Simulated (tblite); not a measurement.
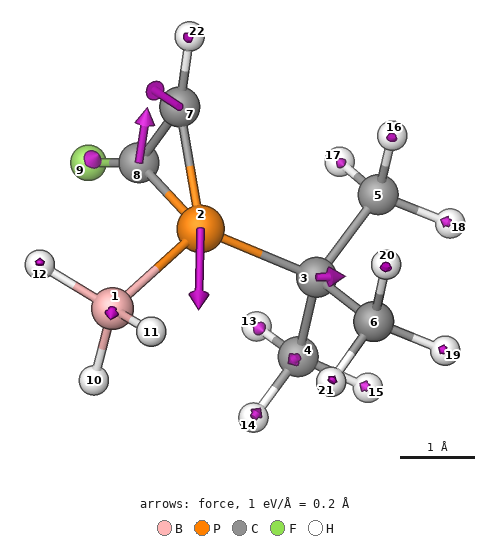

Starting geometry of C$_{6}$H$_{13}$BFP with the computed forces as purple arrows. A ball-and-stick model, seen at a tilt.

Computed with tblite 0.8.0, GFN2-xTB geometry optimisation, gas phase. 

Q: Is this structure relaxed? If not, where do the atoms go?

A: It isn't relaxed: the largest force vector, on P2, is 6.15 eV/Å. The final displacements follow the starting forces only in part (cosine between the two patterns 0.35). Over 82 geometry steps the energy falls by 134.9 kJ/mol. The largest move after the best rigid fit is that of F9, 0.49 Å. Largest moves by element: F 0.49 Å, H 0.33 Å, B 0.21 Å, P 0.20 Å, C 0.20 Å. Among the contacts that change: C7–C8 1.475 → 1.319 Å, P2–C7 1.691 → 1.844 Å, P2–C8 1.704 → 1.810 Å, P2–C3 1.819 → 1.888 Å. Among the angles between lasting bonds that change: B1–P2–C8 110.6° → 124.5°, C3–P2–C7 119.8° → 108.0°, C7–P2–C8 51.5° → 42.3°.
